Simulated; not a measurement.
C2CdN2

```yaml
atoms:
  - { symbol: Cd, position_ang: [0.0066, 0.0024, 0.0000] }
  - { symbol: C, position_ang: [0.0073, 0.0127, 2.0409] }
  - { symbol: N, position_ang: [0.0013, 0.0166, 3.2074] }
  - { symbol: C, position_ang: [-0.0012, -0.0103, -2.0410] }
  - { symbol: N, position_ang: [-0.0141, -0.0215, -3.2073] }
```

Geometry: r2SCAN-D4/def2-SVP; core potentials replace the inner electrons of Cd.

Theory: RKS PBE0-D4/def2-TZVP.

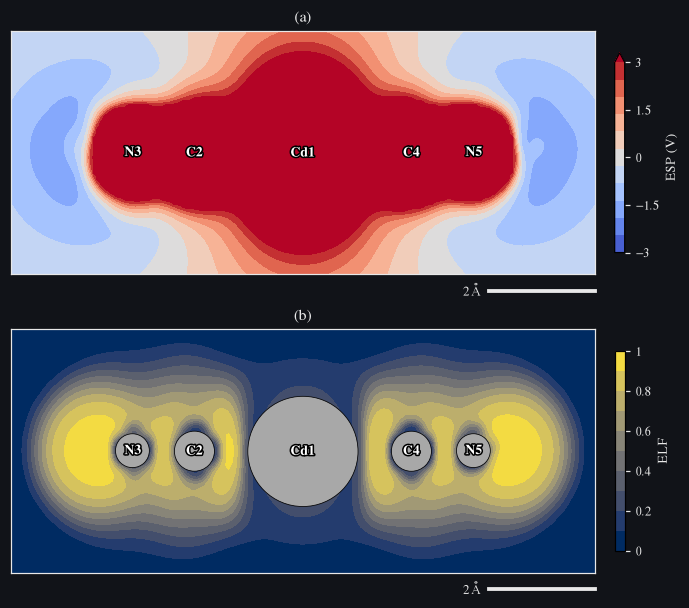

Figure 1. (a) molecular electrostatic potential; (b) ELF on a plane that holds the molecular axis. Grey discs cover the atomic cores in the ELF map.

> What do the fields say about this system?

Atoms in the plane: Cd, C and N. C–N (1.17 Å): the ELF peaks at about 0.90 between the atoms; a short, multiple covalent bond. C–Cd (2.04 Å): the ELF peaks at about 0.90 in the valence shell of C, 0.6 Å from its nucleus, and is about 0.25 at the midpoint. The ELF also peaks beside N3 and N5, away from the bonds: lone-pair regions. In this plane, outside the dense part of the molecule, the potential is most negative (−1.8 V) near N3 and N5.

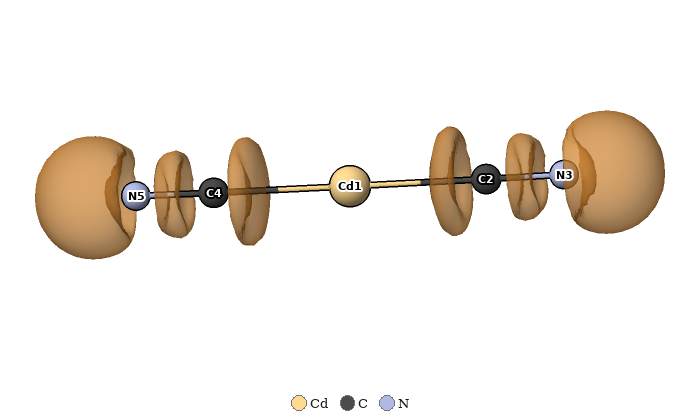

Figure 2. Isosurface of the ELF at 0.8 (orange), seen from one side. Only the valence region is drawn (cores and ρ < 0.01 e/Å³ removed).

> Identify the bonds, lone pairs and shells in this picture.

The surface consists of two regions between bonded C–N atoms (shared pairs), two lobes of the valence shell of C pointing towards Cd (polar bonds) and two lobes on N, pointing away from the bonds (lone pairs).

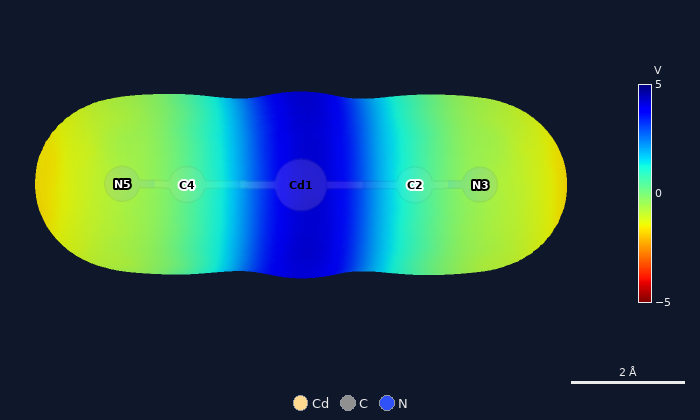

Figure 3. The molecular electrostatic potential painted on the density surface at 0.004 e/bohr³, seen across its widest extent; the colour scale runs from red (negative) to blue (positive).

> Where is the surface potential most negative and most positive?

The most negative region (about −1.7 V) lies over N3, the most positive (about +4.2 V) over Cd1.

Time and hardware: the PBE0-D4/def2-TZVP single point behind this (5 atoms in its input) took 1.2 s on 4 threads of Arm Neoverse V2. Command: `dft run in.yaml --threads 4 --pin off --events-out ev --progress --plain --max-ram 3916MiB`. The host was shared with other jobs. The program was a development build.
